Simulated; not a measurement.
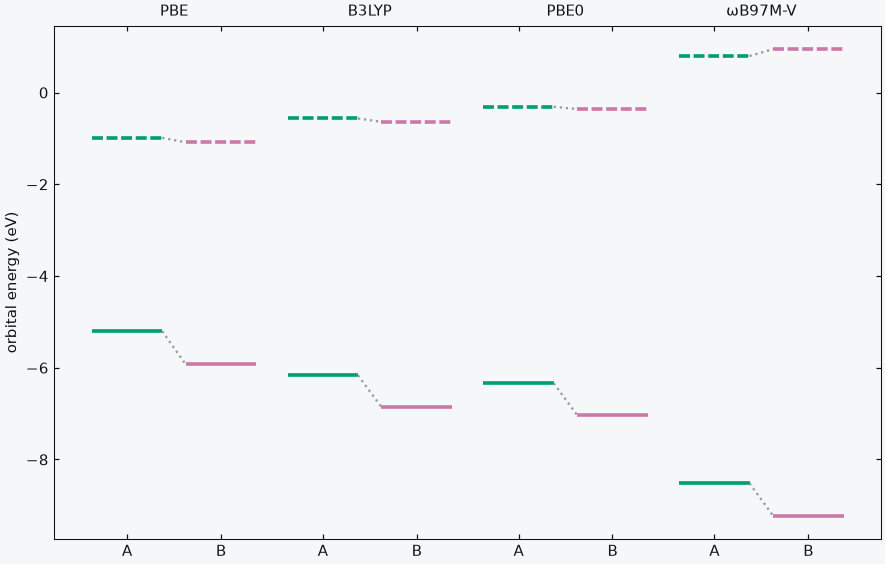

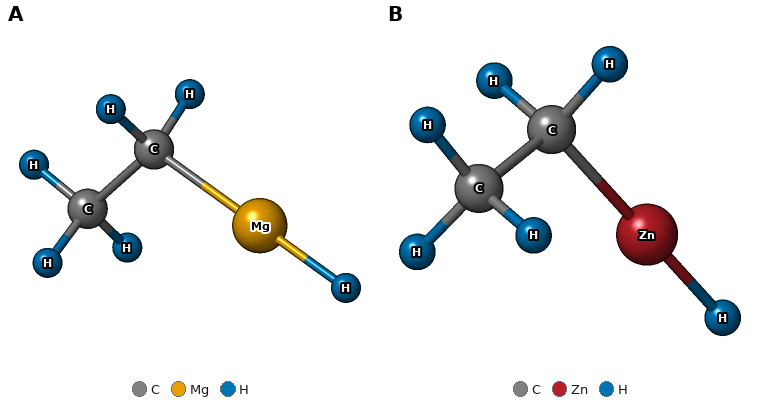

One change: A, C₂H₆Mg (SMILES C[CH2][MgH]), becomes B, C₂H₆Zn (SMILES C[CH2][ZnH]). MgH on C is replaced by ZnH. HOMO (solid) and LUMO (dashed) computed in def2-TZVPP at PBE0-D4/def2-TZVP geometries, both minima by their frequencies, gas phase. Empty levels above zero depend strongly on the basis.

> What does the change do to HOMO and LUMO?

PBE: the HOMO falls by 0.72 eV, the LUMO falls by 0.10 eV, and the separation goes from 4.22 to 4.84 eV. B3LYP: the HOMO falls by 0.69 eV, the LUMO falls by 0.07 eV, and the separation goes from 5.60 to 6.22 eV. PBE0: the HOMO falls by 0.70 eV, the LUMO falls by 0.05 eV, and the separation goes from 6.03 to 6.68 eV. ωB97M-V: the HOMO falls by 0.70 eV, the LUMO rises by 0.15 eV, and the separation goes from 9.32 to 10.17 eV.

> Do the functionals agree on the effect?

Not on every direction; the HOMO shift lies between −0.72 and −0.69 eV and the LUMO shift between −0.10 and 0.15 eV, while the separations themselves differ by up to 5.3 eV between functionals.
